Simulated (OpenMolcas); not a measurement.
**C2HFN+ (SMILES Fc1[cH+]n1): an attempt with OpenMolcas**

Aim: the excited states of C2HFN+.

The results are computed with OpenMolcas 26.06.

## (1) Starting point

C2HFN+: 5 atoms, total charge +1, spin state singlet. As SMILES, `Fc1[cH+]n1`. Geometry: relaxed at GFN2-xTB.

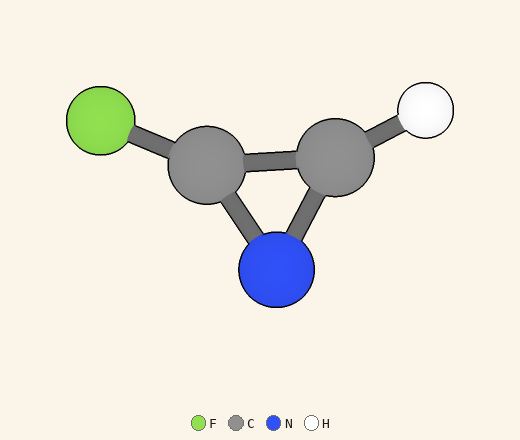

Viewed from a chosen angle; fluorine green, carbon grey, nitrogen blue, hydrogen white.

## (2) The input as written

step5.inp reads:

```
>>> EXPORT MOLCAS_PRINT=2
&gateway
coord
5
angstrom
F        0.149560      -1.546570       1.034770
C       -0.050600      -0.614570       0.246480
C        0.095300       0.673310      -0.210680
N       -0.656780      -0.204000      -0.874210
H        0.462520       1.691830      -0.196360
basis = ANO-RCC-VTZP
group = NoSym
ricd
&seward
&rasscf
fileorb = $CurrDir/step2.RasOrb
spin = 1
nactel = 2 0 0
inactive = 13
ras2 = 2
ciroot = 3 3 1
orblisting = Nothing
orbappear = Compact
&caspt2
multistate = all
frozen = 28
```

On the command line:

```console
$ export MOLCAS_MEM=1860
$ pymolcas step5.inp > step5.log
```

Output:

```text
--- Start Module: gateway ---

                                              &GATEWAY

                       available to each process: 1.9 GB of memory, 1 thread

++    Symmetry information:
      ---------------------

                    Character Table for C1

                             E
                    a        1  x, y, xy, Rz, z, xz, Ry, yz, Rx, I
--

++    Basis set information:
      ----------------------

      Basis set label: F.ANO-RCC...4S3P2D1F.

      Electronic valence basis set:
      ------------------
      Associated Effective Charge   9.000000 au
      Associated Actual Charge      9.000000 au
      Nuclear Model: Point charge

      Shell  nPrim  nBasis  Cartesian Spherical Contaminant
         s      14       4        X
         p       9       3        X
         d       4       2                 X
         f       3       1                 X

      Basis set label: C.ANO-RCC...4S3P2D1F.

      Electronic valence basis set:
      ------------------
      Associated Effective Charge   6.000000 au
      Associated Actual Charge      6.000000 au
      Nuclear Model: Point charge

      Shell  nPrim  nBasis  Cartesian Spherical Contaminant
         s      14       4        X
         p       9       3        X
         d       4       2                 X
         f       3       1                 X

[... 220 lines left out ...]
                                         RASSCF iterations: Energy and convergence statistics
[... 19 lines left out ...]
      printout of CI-coefficients larger than  0.05 for root  1
[... 6 lines left out ...]
      printout of CI-coefficients larger than  0.05 for root  2
[... 6 lines left out ...]
      printout of CI-coefficients larger than  0.05 for root  3
[... 6 lines left out ...]
      Natural orbitals and occupation numbers for root  1
[... 9 lines left out ...]
      *                                                    Final results                                                     *
[... 16 lines left out ...]
      Final state energy(ies):
[... 4 lines left out ...]
::    RASSCF root number  3 Total energy:   -229.60996473
[... 79 lines left out ...]
      Von Neumann Entropy (Root   2) =  1.00000
[... 108 lines left out ...]
      Dipole Moment (debye):
[... 41 lines left out ...]
      NBO located      1.001 non-bonded electrons on atom F1
      NBO located      0.981 non-bonded electrons on atom F1
      NBO located      0.999 non-bonded electrons on atom C2
      NBO located      0.996 non-bonded electrons on atom C3
      NBO located      0.994 non-bonded electrons on atom N4
      The remaining    8.436 electrons are to be considered as diffuse
--

--

      Average orbitals are written to the RASORB file
      Natural orbitals for root   1 are written to the RASORB.1 file
      Natural orbitals for root   2 are written to the RASORB.2 file
      Natural orbitals for root   3 are written to the RASORB.3 file
      Spin density orbitals for root   1 are written to the SPDORB.1 file
      Spin density orbitals for root   2 are written to the SPDORB.2 file
      Spin density orbitals for root   3 are written to the SPDORB.3 file

--- Stop Module: rasscf /rc=_RC_ALL_IS_WELL_ ---
           step5.RasOrb.3 step5.rasscf.h5 step5.SpdOrb.1 step5.SpdOrb.2 step5.SpdOrb.3 xmldump
--- Module rasscf spent 7 seconds ---

--- Start Module: caspt2 ---

                                              &CASPT2

                       available to each process: 1.9 GB of memory, 1 thread

 ###############################################################################
 ###    WARNING: User changed nr of frozen orbitals.                         ###
 ###############################################################################
 ###    ERROR: Too many frozen orbitals!                                     ###
 ###############################################################################
--- Stop Module: caspt2 /rc=_RC_INPUT_ERROR_ ---

.####################.
.# User input error #.
.####################.

    Timing: Wall=13.84 User=12.96 System=0.86
```

Run time: 14 s. Hardware: 1 thread of Arm Neoverse V1, shared host; peak memory 0.14 GiB.

## (3) What went wrong

The program broke off before the end.

The log says `Stop Module: caspt2 /rc=_RC_INPUT_ERROR_`. The cause is that too many or the wrong orbitals are frozen. To mend it: frozen core orbitals default in place of 28.
